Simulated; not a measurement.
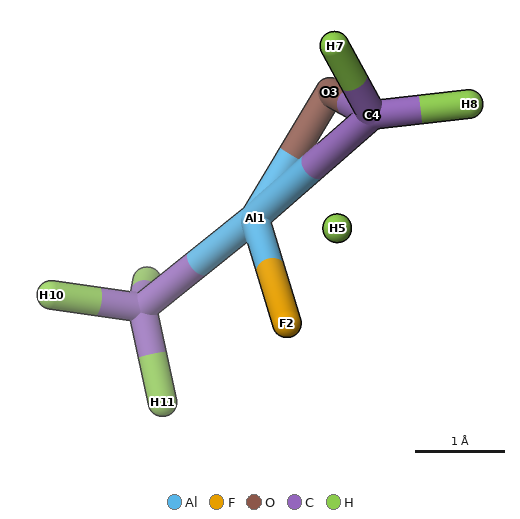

Figure 1. The starting structure (stick view, seen at a tilt; atoms are numbered from 1 in the order of the input). Sticks mark near contacts. Bond lengths as drawn: Al–C 1.97 to 2.30 Å, Al–F 2.11 Å, Al–O 1.66 Å, C–H 1.09 Å and C–O 1.49 Å.

## C₂H₆AlFO: molecular dynamics (part 1 of 2)

System: C₂H₆AlFO.
Method: UKS B3LYP-D4/6-31G.

It belongs to a series of runs on one base structure; here: dynamics from the start. Figures and captions count atoms from 1; the log counts them from 0 in places.

## The program's output
```
Engine: dft, x86_64-unknown-linux-gnu
Functional definition: B3LYP
  parameter a0 = 0.2
  parameter ax = 0.72
  parameter ac = 0.81
  exchange = (1 - a0 - ax)*slater_x + ax*b88_x + a0*exact_x
  correlation = (1 - ac)*vwn_rpa_c + ac*lyp_c
816 factors; integrals over basis functions are off by at most 1.8e-4 eV
mean field evaluation 1: about -13519.8227 eV, gradient 5.1e1 eV
mean field evaluation 2: about -13492.6262 eV, gradient 9.3e1 eV
mean field evaluation 4: about -13530.6230 eV, gradient 3.3e0 eV
mean field evaluation 8: about -13530.6591 eV, gradient 7.1e-2 eV
mean field -13530.65915282 eV, -497.2425524561 hartree, gradient 4.9e-5 eV, S^2 0.000000; 0 other end points of the search recorded, 0 dependent functions left out
the calculation of the forces begins
reference -13530.65939875 eV, -497.2425614939 hartree; 24, 24 occupied and 37, 37 virtual orbitals, 816 factors
md step     0: t =     0.00 fs  T =  1000.0 K  F+E_penalty+E_count = -13530.93874191 eV  E_kin = 1.163340 eV  conserved = -13529.77540192 eV  (26 SCF iters)
these checks for a lower state are left out or cut short: starts, cluster_reference, orbital_swaps, neighbouring_geometries, increment
816 factors; integrals over basis functions are off by at most 1.8e-4 eV
mean field evaluation 16: about -13530.6527 eV, gradient 9.1e-1 eV
mean field -13530.65218863 eV, -497.2422965265 hartree, gradient 9.1e-6 eV, S^2 0.000000; 0 other end points of the search recorded, 0 dependent functions left out
the calculation of the forces begins
reference -13530.65243477 eV, -497.2423055721 hartree; 24, 24 occupied and 37, 37 virtual orbitals, 816 factors
md step     1: t =     0.50 fs  T =   994.3 K  F+E_penalty+E_count = -13530.93183337 eV  E_kin = 1.156694 eV  conserved = -13529.77513941 eV  (29 SCF iters, 3 dispersion substeps)
[... from here on the SCF iterations and repeated set-up lines of each step are left out, up to the last step ...]
md step     2: t =     1.00 fs  T =  1005.2 K  F+E_penalty+E_count = -13530.94379871 eV  E_kin = 1.169413 eV  conserved = -13529.77438573 eV  (30 SCF iters, 3 dispersion substeps)
md step     3: t =     1.50 fs  T =  1043.0 K  F+E_penalty+E_count = -13530.98670099 eV  E_kin = 1.213308 eV  conserved = -13529.77339321 eV  (29 SCF iters, 3 dispersion substeps)
md step     4: t =     2.00 fs  T =  1120.4 K  F+E_penalty+E_count = -13531.07606307 eV  E_kin = 1.303416 eV  conserved = -13529.77264674 eV  (31 SCF iters, 3 dispersion substeps)
md step     5: t =     2.50 fs  T =  1247.1 K  F+E_penalty+E_count = -13531.22348584 eV  E_kin = 1.450805 eV  conserved = -13529.77268093 eV  (31 SCF iters, 3 dispersion substeps)
md step     6: t =     3.00 fs  T =  1422.5 K  F+E_penalty+E_count = -13531.42876280 eV  E_kin = 1.654909 eV  conserved = -13529.77385423 eV  (31 SCF iters, 3 dispersion substeps)
md step     7: t =     3.50 fs  T =  1631.9 K  F+E_penalty+E_count = -13531.67472774 eV  E_kin = 1.898409 eV  conserved = -13529.77631883 eV  (31 SCF iters, 3 dispersion substeps)
md step     8: t =     4.00 fs  T =  1844.1 K  F+E_penalty+E_count = -13531.92541717 eV  E_kin = 2.145282 eV  conserved = -13529.78013490 eV  (31 SCF iters, 3 dispersion substeps)
md step     9: t =     4.50 fs  T =  2012.7 K  F+E_penalty+E_count = -13532.12647040 eV  E_kin = 2.341397 eV  conserved = -13529.78507379 eV  (31 SCF iters, 3 dispersion substeps)
md step    10: t =     5.00 fs  T =  2081.6 K  F+E_penalty+E_count = -13532.21122889 eV  E_kin = 2.421561 eV  conserved = -13529.78966824 eV  (31 SCF iters, 3 dispersion substeps)
md step    11: t =     5.50 fs  T =  2008.3 K  F+E_penalty+E_count = -13532.12624962 eV  E_kin = 2.336326 eV  conserved = -13529.78992361 eV  (31 SCF iters, 3 dispersion substeps)
md step    12: t =     6.00 fs  T =  1812.4 K  F+E_penalty+E_count = -13531.88981676 eV  E_kin = 2.108444 eV  conserved = -13529.78137250 eV  (31 SCF iters, 3 dispersion substeps)
md step    13: t =     6.50 fs  T =  1613.4 K  F+E_penalty+E_count = -13531.64493090 eV  E_kin = 1.876896 eV  conserved = -13529.76803452 eV  (30 SCF iters, 3 dispersion substeps)
md step    14: t =     7.00 fs  T =  1567.2 K  F+E_penalty+E_count = -13531.58768211 eV  E_kin = 1.823238 eV  conserved = -13529.76444430 eV  (31 SCF iters, 3 dispersion substeps)
md step    15: t =     7.50 fs  T =  1715.6 K  F+E_penalty+E_count = -13531.77013564 eV  E_kin = 1.995836 eV  conserved = -13529.77429965 eV  (32 SCF iters, 3 dispersion substeps)
md step    16: t =     8.00 fs  T =  1948.7 K  F+E_penalty+E_count = -13532.05128804 eV  E_kin = 2.266971 eV  conserved = -13529.78431726 eV  (31 SCF iters, 3 dispersion substeps)
md step    17: t =     8.50 fs  T =  2135.8 K  F+E_penalty+E_count = -13532.27126657 eV  E_kin = 2.484704 eV  conserved = -13529.78656278 eV  (30 SCF iters, 3 dispersion substeps)
md step    18: t =     9.00 fs  T =  2226.2 K  F+E_penalty+E_count = -13532.37366160 eV  E_kin = 2.589858 eV  conserved = -13529.78380367 eV  (30 SCF iters, 3 dispersion substeps)
md step    19: t =     9.50 fs  T =  2235.8 K  F+E_penalty+E_count = -13532.38128051 eV  E_kin = 2.600956 eV  conserved = -13529.78032466 eV  (31 SCF iters, 3 dispersion substeps)
md step    20: t =    10.00 fs  T =  2199.5 K  F+E_penalty+E_count = -13532.33663080 eV  E_kin = 2.558728 eV  conserved = -13529.77790298 eV  (31 SCF iters, 3 dispersion substeps)
md step    21: t =    10.50 fs  T =  2145.5 K  F+E_penalty+E_count = -13532.27244374 eV  E_kin = 2.495906 eV  conserved = -13529.77653785 eV  (32 SCF iters, 3 dispersion substeps)
md step    22: t =    11.00 fs  T =  2091.4 K  F+E_penalty+E_count = -13532.20863901 eV  E_kin = 2.432969 eV  conserved = -13529.77567018 eV  (33 SCF iters, 3 dispersion substeps)
md step    23: t =    11.50 fs  T =  2049.4 K  F+E_penalty+E_count = -13532.15892754 eV  E_kin = 2.384095 eV  conserved = -13529.77483253 eV  (32 SCF iters, 3 dispersion substeps)
md step    24: t =    12.00 fs  T =  2031.1 K  F+E_penalty+E_count = -13532.13675607 eV  E_kin = 2.362861 eV  conserved = -13529.77389545 eV  (33 SCF iters, 3 dispersion substeps)
md step    25: t =    12.50 fs  T =  2048.9 K  F+E_penalty+E_count = -13532.15659192 eV  E_kin = 2.383517 eV  conserved = -13529.77307448 eV  (33 SCF iters, 3 dispersion substeps)
md step    26: t =    13.00 fs  T =  2112.9 K  F+E_penalty+E_count = -13532.23073705 eV  E_kin = 2.458000 eV  conserved = -13529.77273697 eV  (33 SCF iters, 3 dispersion substeps)
md step    27: t =    13.50 fs  T =  2227.4 K  F+E_penalty+E_count = -13532.36433156 eV  E_kin = 2.591234 eV  conserved = -13529.77309769 eV  (32 SCF iters, 3 dispersion substeps)
md step    28: t =    14.00 fs  T =  2388.1 K  F+E_penalty+E_count = -13532.55226909 eV  E_kin = 2.778191 eV  conserved = -13529.77407787 eV  (32 SCF iters, 3 dispersion substeps)
md step    29: t =    14.50 fs  T =  2582.6 K  F+E_penalty+E_count = -13532.77989681 eV  E_kin = 3.004402 eV  conserved = -13529.77549440 eV  (32 SCF iters, 3 dispersion substeps)
md step    30: t =    15.00 fs  T =  2792.0 K  F+E_penalty+E_count = -13533.02543599 eV  E_kin = 3.248088 eV  conserved = -13529.77734832 eV  (32 SCF iters, 3 dispersion substeps)
md step    31: t =    15.50 fs  T =  2991.9 K  F+E_penalty+E_count = -13533.26048731 eV  E_kin = 3.480561 eV  conserved = -13529.77992604 eV  (32 SCF iters, 3 dispersion substeps)
md step    32: t =    16.00 fs  T =  3149.3 K  F+E_penalty+E_count = -13533.44718132 eV  E_kin = 3.663668 eV  conserved = -13529.78351381 eV  (32 SCF iters, 3 dispersion substeps)
md step    33: t =    16.50 fs  T =  3222.4 K  F+E_penalty+E_count = -13533.53633176 eV  E_kin = 3.748751 eV  conserved = -13529.78758107 eV  (32 SCF iters, 3 dispersion substeps)
md step    34: t =    17.00 fs  T =  3171.4 K  F+E_penalty+E_count = -13533.47891274 eV  E_kin = 3.689422 eV  conserved = -13529.78949042 eV  (32 SCF iters, 3 dispersion substeps)
md step    35: t =    17.50 fs  T =  2993.5 K  F+E_penalty+E_count = -13533.26712466 eV  E_kin = 3.482404 eV  conserved = -13529.78472080 eV  (32 SCF iters, 3 dispersion substeps)
md step    36: t =    18.00 fs  T =  2768.9 K  F+E_penalty+E_count = -13532.99405416 eV  E_kin = 3.221205 eV  conserved = -13529.77284881 eV  (31 SCF iters, 3 dispersion substeps)
md step    37: t =    18.50 fs  T =  2646.3 K  F+E_penalty+E_count = -13532.84340548 eV  E_kin = 3.078542 eV  conserved = -13529.76486347 eV  (32 SCF iters, 3 dispersion substeps)
md step    38: t =    19.00 fs  T =  2715.7 K  F+E_penalty+E_count = -13532.93028991 eV  E_kin = 3.159315 eV  conserved = -13529.77097461 eV  (32 SCF iters, 3 dispersion substeps)
md step    39: t =    19.50 fs  T =  2909.0 K  F+E_penalty+E_count = -13533.16728558 eV  E_kin = 3.384206 eV  conserved = -13529.78307948 eV  (32 SCF iters, 3 dispersion substeps)
md step    40: t =    20.00 fs  T =  3078.1 K  F+E_penalty+E_count = -13533.36999237 eV  E_kin = 3.580903 eV  conserved = -13529.78908909 eV  (32 SCF iters, 3 dispersion substeps)
md step    41: t =    20.50 fs  T =  3129.4 K  F+E_penalty+E_count = -13533.42864751 eV  E_kin = 3.640577 eV  conserved = -13529.78807047 eV  (31 SCF iters, 3 dispersion substeps)
md step    42: t =    21.00 fs  T =  3054.7 K  F+E_penalty+E_count = -13533.33802083 eV  E_kin = 3.553661 eV  conserved = -13529.78435960 eV  (32 SCF iters, 3 dispersion substeps)
md step    43: t =    21.50 fs  T =  2889.5 K  F+E_penalty+E_count = -13533.14225661 eV  E_kin = 3.361495 eV  conserved = -13529.78076159 eV  (32 SCF iters, 3 dispersion substeps)
md step    44: t =    22.00 fs  T =  2676.5 K  F+E_penalty+E_count = -13532.89166041 eV  E_kin = 3.113737 eV  conserved = -13529.77792363 eV  (32 SCF iters, 3 dispersion substeps)
md step    45: t =    22.50 fs  T =  2452.6 K  F+E_penalty+E_count = -13532.62891202 eV  E_kin = 2.853217 eV  conserved = -13529.77569545 eV  (33 SCF iters, 3 dispersion substeps)
md step    46: t =    23.00 fs  T =  2247.4 K  F+E_penalty+E_count = -13532.38843792 eV  E_kin = 2.614472 eV  conserved = -13529.77396548 eV  (32 SCF iters, 3 dispersion substeps)
md step    47: t =    23.50 fs  T =  2083.8 K  F+E_penalty+E_count = -13532.19704486 eV  E_kin = 2.424193 eV  conserved = -13529.77285234 eV  (32 SCF iters, 3 dispersion substeps)
md step    48: t =    24.00 fs  T =  1976.8 K  F+E_penalty+E_count = -13532.07218537 eV  E_kin = 2.299668 eV  conserved = -13529.77251750 eV  (33 SCF iters, 3 dispersion substeps)
md step    49: t =    24.50 fs  T =  1931.3 K  F+E_penalty+E_count = -13532.01959575 eV  E_kin = 2.246737 eV  conserved = -13529.77285872 eV  (33 SCF iters, 3 dispersion substeps)
md step    50: t =    25.00 fs  T =  1943.6 K  F+E_penalty+E_count = -13532.03458396 eV  E_kin = 2.261021 eV  conserved = -13529.77356306 eV  (32 SCF iters, 3 dispersion substeps)
md step    51: t =    25.50 fs  T =  2004.7 K  F+E_penalty+E_count = -13532.10648897 eV  E_kin = 2.332095 eV  conserved = -13529.77439424 eV  (31 SCF iters, 3 dispersion substeps)
md step    52: t =    26.00 fs  T =  2103.4 K  F+E_penalty+E_count = -13532.22232105 eV  E_kin = 2.446928 eV  conserved = -13529.77539323 eV  (32 SCF iters, 3 dispersion substeps)
md step    53: t =    26.50 fs  T =  2226.1 K  F+E_penalty+E_count = -13532.36651675 eV  E_kin = 2.589670 eV  conserved = -13529.77684717 eV  (32 SCF iters, 3 dispersion substeps)
md step    54: t =    27.00 fs  T =  2353.5 K  F+E_penalty+E_count = -13532.51692485 eV  E_kin = 2.737896 eV  conserved = -13529.77902842 eV  (31 SCF iters, 3 dispersion substeps)
md step    55: t =    27.50 fs  T =  2458.1 K  F+E_penalty+E_count = -13532.64141662 eV  E_kin = 2.859606 eV  conserved = -13529.78181016 eV  (31 SCF iters, 3 dispersion substeps)
md step    56: t =    28.00 fs  T =  2507.6 K  F+E_penalty+E_count = -13532.70127986 eV  E_kin = 2.917151 eV  conserved = -13529.78412846 eV  (29 SCF iters, 3 dispersion substeps)
md step    57: t =    28.50 fs  T =  2479.3 K  F+E_penalty+E_count = -13532.66810915 eV  E_kin = 2.884320 eV  conserved = -13529.78378958 eV  (32 SCF iters, 3 dispersion substeps)
md step    58: t =    29.00 fs  T =  2386.0 K  F+E_penalty+E_count = -13532.55475273 eV  E_kin = 2.775714 eV  conserved = -13529.77903882 eV  (32 SCF iters, 3 dispersion substeps)
md step    59: t =    29.50 fs  T =  2289.4 K  F+E_penalty+E_count = -13532.43560441 eV  E_kin = 2.663393 eV  conserved = -13529.77221108 eV  (32 SCF iters, 3 dispersion substeps)
md step    60: t =    30.00 fs  T =  2268.9 K  F+E_penalty+E_count = -13532.40919615 eV  E_kin = 2.639516 eV  conserved = -13529.76967997 eV  (32 SCF iters, 3 dispersion substeps)
md step    61: t =    30.50 fs  T =  2353.3 K  F+E_penalty+E_count = -13532.51152060 eV  E_kin = 2.737663 eV  conserved = -13529.77385747 eV  (31 SCF iters, 3 dispersion substeps)
md step    62: t =    31.00 fs  T =  2496.1 K  F+E_penalty+E_count = -13532.68359994 eV  E_kin = 2.903788 eV  conserved = -13529.77981165 eV  (33 SCF iters, 3 dispersion substeps)
md step    63: t =    31.50 fs  T =  2624.1 K  F+E_penalty+E_count = -13532.83558457 eV  E_kin = 3.052734 eV  conserved = -13529.78285021 eV  (32 SCF iters, 3 dispersion substeps)
md step    64: t =    32.00 fs  T =  2691.7 K  F+E_penalty+E_count = -13532.91418788 eV  E_kin = 3.131403 eV  conserved = -13529.78278492 eV  (31 SCF iters, 3 dispersion substeps)
md step    65: t =    32.50 fs  T =  2690.8 K  F+E_penalty+E_count = -13532.91161161 eV  E_kin = 3.130301 eV  conserved = -13529.78131095 eV  (31 SCF iters, 3 dispersion substeps)
md step    66: t =    33.00 fs  T =  2634.5 K  F+E_penalty+E_count = -13532.84433857 eV  E_kin = 3.064814 eV  conserved = -13529.77952469 eV  (31 SCF iters, 3 dispersion substeps)
md step    67: t =    33.50 fs  T =  2543.6 K  F+E_penalty+E_count = -13532.73677226 eV  E_kin = 2.959035 eV  conserved = -13529.77773713 eV  (31 SCF iters, 3 dispersion substeps)
md step    68: t =    34.00 fs  T =  2440.4 K  F+E_penalty+E_count = -13532.61515052 eV  E_kin = 2.839071 eV  conserved = -13529.77607983 eV  (33 SCF iters, 3 dispersion substeps)
md step    69: t =    34.50 fs  T =  2346.2 K  F+E_penalty+E_count = -13532.50424993 eV  E_kin = 2.729426 eV  conserved = -13529.77482436 eV  (32 SCF iters, 3 dispersion substeps)
md step    70: t =    35.00 fs  T =  2276.6 K  F+E_penalty+E_count = -13532.42268931 eV  E_kin = 2.648433 eV  conserved = -13529.77425601 eV  (32 SCF iters, 3 dispersion substeps)
md step    71: t =    35.50 fs  T =  2238.9 K  F+E_penalty+E_count = -13532.37896187 eV  E_kin = 2.604620 eV  conserved = -13529.77434174 eV  (33 SCF iters, 3 dispersion substeps)
md step    72: t =    36.00 fs  T =  2232.5 K  F+E_penalty+E_count = -13532.37185183 eV  E_kin = 2.597112 eV  conserved = -13529.77473947 eV  (33 SCF iters, 3 dispersion substeps)
md step    73: t =    36.50 fs  T =  2252.2 K  F+E_penalty+E_count = -13532.39521647 eV  E_kin = 2.620129 eV  conserved = -13529.77508718 eV  (33 SCF iters, 3 dispersion substeps)
md step    74: t =    37.00 fs  T =  2293.4 K  F+E_penalty+E_count = -13532.44328584 eV  E_kin = 2.668009 eV  conserved = -13529.77527674 eV  (32 SCF iters, 3 dispersion substeps)
md step    75: t =    37.50 fs  T =  2352.8 K  F+E_penalty+E_count = -13532.51255741 eV  E_kin = 2.737073 eV  conserved = -13529.77548427 eV  (30 SCF iters, 3 dispersion substeps)
md step    76: t =    38.00 fs  T =  2426.9 K  F+E_penalty+E_count = -13532.59941161 eV  E_kin = 2.823357 eV  conserved = -13529.77605493 eV  (31 SCF iters, 3 dispersion substeps)
md step    77: t =    38.50 fs  T =  2508.0 K  F+E_penalty+E_count = -13532.69496371 eV  E_kin = 2.917614 eV  conserved = -13529.77734956 eV  (31 SCF iters, 3 dispersion substeps)
md step    78: t =    39.00 fs  T =  2579.2 K  F+E_penalty+E_count = -13532.78011704 eV  E_kin = 3.000538 eV  conserved = -13529.77957924 eV  (31 SCF iters, 3 dispersion substeps)
md step    79: t =    39.50 fs  T =  2614.2 K  F+E_penalty+E_count = -13532.82372400 eV  E_kin = 3.041246 eV  conserved = -13529.78247814 eV  (31 SCF iters, 3 dispersion substeps)
md step    80: t =    40.00 fs  T =  2582.1 K  F+E_penalty+E_count = -13532.78858373 eV  E_kin = 3.003901 eV  conserved = -13529.78468228 eV  (32 SCF iters, 3 dispersion substeps)
md step    81: t =    40.50 fs  T =  2467.2 K  F+E_penalty+E_count = -13532.65358252 eV  E_kin = 2.870137 eV  conserved = -13529.78344516 eV  (32 SCF iters, 3 dispersion substeps)
md step    82: t =    41.00 fs  T =  2300.0 K  F+E_penalty+E_count = -13532.45249634 eV  E_kin = 2.675629 eV  conserved = -13529.77686708 eV  (32 SCF iters, 3 dispersion substeps)
md step    83: t =    41.50 fs  T =  2169.8 K  F+E_penalty+E_count = -13532.29320064 eV  E_kin = 2.524187 eV  conserved = -13529.76901358 eV  (32 SCF iters, 3 dispersion substeps)
md step    84: t =    42.00 fs  T =  2169.2 K  F+E_penalty+E_count = -13532.29210828 eV  E_kin = 2.523493 eV  conserved = -13529.76861558 eV  (32 SCF iters, 3 dispersion substeps)
md step    85: t =    42.50 fs  T =  2302.2 K  F+E_penalty+E_count = -13532.45483537 eV  E_kin = 2.678230 eV  conserved = -13529.77660519 eV  (31 SCF iters, 3 dispersion substeps)
md step    86: t =    43.00 fs  T =  2475.7 K  F+E_penalty+E_count = -13532.66442603 eV  E_kin = 2.880107 eV  conserved = -13529.78431863 eV  (31 SCF iters, 3 dispersion substeps)
md step    87: t =    43.50 fs  T =  2589.6 K  F+E_penalty+E_count = -13532.79886125 eV  E_kin = 3.012635 eV  conserved = -13529.78622647 eV  (31 SCF iters, 3 dispersion substeps)
md step    88: t =    44.00 fs  T =  2606.2 K  F+E_penalty+E_count = -13532.81562744 eV  E_kin = 3.031930 eV  conserved = -13529.78369761 eV  (31 SCF iters, 3 dispersion substeps)
md step    89: t =    44.50 fs  T =  2545.1 K  F+E_penalty+E_count = -13532.74085612 eV  E_kin = 2.960872 eV  conserved = -13529.77998418 eV  (31 SCF iters, 3 dispersion substeps)
md step    90: t =    45.00 fs  T =  2447.0 K  F+E_penalty+E_count = -13532.62390411 eV  E_kin = 2.846750 eV  conserved = -13529.77715379 eV  (31 SCF iters, 3 dispersion substeps)
md step    91: t =    45.50 fs  T =  2345.9 K  F+E_penalty+E_count = -13532.50490802 eV  E_kin = 2.729055 eV  conserved = -13529.77585276 eV  (31 SCF iters, 3 dispersion substeps)
md step    92: t =    46.00 fs  T =  2258.4 K  F+E_penalty+E_count = -13532.40307770 eV  E_kin = 2.627324 eV  conserved = -13529.77575320 eV  (31 SCF iters, 3 dispersion substeps)
md step    93: t =    46.50 fs  T =  2186.8 K  F+E_penalty+E_count = -13532.32007643 eV  E_kin = 2.543987 eV  conserved = -13529.77608930 eV  (31 SCF iters, 3 dispersion substeps)
md step    94: t =    47.00 fs  T =  2126.9 K  F+E_penalty+E_count = -13532.25056902 eV  E_kin = 2.474352 eV  conserved = -13529.77621671 eV  (31 SCF iters, 3 dispersion substeps)
md step    95: t =    47.50 fs  T =  2076.7 K  F+E_penalty+E_count = -13532.19186000 eV  E_kin = 2.415939 eV  conserved = -13529.77592113 eV  (29 SCF iters, 3 dispersion substeps)
md step    96: t =    48.00 fs  T =  2039.1 K  F+E_penalty+E_count = -13532.14756147 eV  E_kin = 2.372202 eV  conserved = -13529.77535911 eV  (32 SCF iters, 3 dispersion substeps)
md step    97: t =    48.50 fs  T =  2020.6 K  F+E_penalty+E_count = -13532.12553595 eV  E_kin = 2.350698 eV  conserved = -13529.77483826 eV  (32 SCF iters, 3 dispersion substeps)
md step    98: t =    49.00 fs  T =  2027.5 K  F+E_penalty+E_count = -13532.13333123 eV  E_kin = 2.358668 eV  conserved = -13529.77466286 eV  (31 SCF iters, 3 dispersion substeps)
md step    99: t =    49.50 fs  T =  2061.7 K  F+E_penalty+E_count = -13532.17351118 eV  E_kin = 2.398419 eV  conserved = -13529.77509267 eV  (32 SCF iters, 3 dispersion substeps)
md step   100: t =    50.00 fs  T =  2117.4 K  F+E_penalty+E_count = -13532.23958377 eV  E_kin = 2.463247 eV  conserved = -13529.77633724 eV  (32 SCF iters, 3 dispersion substeps)
md step   101: t =    50.50 fs  T =  2178.7 K  F+E_penalty+E_count = -13532.31303398 eV  E_kin = 2.534539 eV  conserved = -13529.77849477 eV  (32 SCF iters, 3 dispersion substeps)
md step   102: t =    51.00 fs  T =  2219.0 K  F+E_penalty+E_count = -13532.36280247 eV  E_kin = 2.581463 eV  conserved = -13529.78133987 eV  (32 SCF iters, 3 dispersion substeps)
md step   103: t =    51.50 fs  T =  2206.1 K  F+E_penalty+E_count = -13532.35029578 eV  E_kin = 2.566416 eV  conserved = -13529.78387929 eV  (31 SCF iters, 3 dispersion substeps)
md step   104: t =    52.00 fs  T =  2116.2 K  F+E_penalty+E_count = -13532.24589734 eV  E_kin = 2.461889 eV  conserved = -13529.78400809 eV  (31 SCF iters, 3 dispersion substeps)
md step   105: t =    52.50 fs  T =  1959.9 K  F+E_penalty+E_count = -13532.05973927 eV  E_kin = 2.280079 eV  conserved = -13529.77965985 eV  (31 SCF iters, 3 dispersion substeps)
md step   106: t =    53.00 fs  T =  1800.3 K  F+E_penalty+E_count = -13531.86678692 eV  E_kin = 2.094355 eV  conserved = -13529.77243221 eV  (31 SCF iters, 3 dispersion substeps)
md step   107: t =    53.50 fs  T =  1726.3 K  F+E_penalty+E_count = -13531.77714978 eV  E_kin = 2.008316 eV  conserved = -13529.76883334 eV  (32 SCF iters, 3 dispersion substeps)
md step   108: t =    54.00 fs  T =  1780.7 K  F+E_penalty+E_count = -13531.84419786 eV  E_kin = 2.071604 eV  conserved = -13529.77259408 eV  (31 SCF iters, 3 dispersion substeps)
md step   109: t =    54.50 fs  T =  1921.7 K  F+E_penalty+E_count = -13532.01454864 eV  E_kin = 2.235548 eV  conserved = -13529.77900034 eV  (32 SCF iters, 3 dispersion substeps)
```

The B3LYP-D4/6-31G dynamics run behind this (11 atoms in its input) took 9.6 min (wall time) on one thread (processor not recorded). The command was `dft run input.yaml --threads 1 --pin off --max-ram 2048MiB --backend cpu --events-out ev --progress --plain --runs-dir out`. The program was a development build.
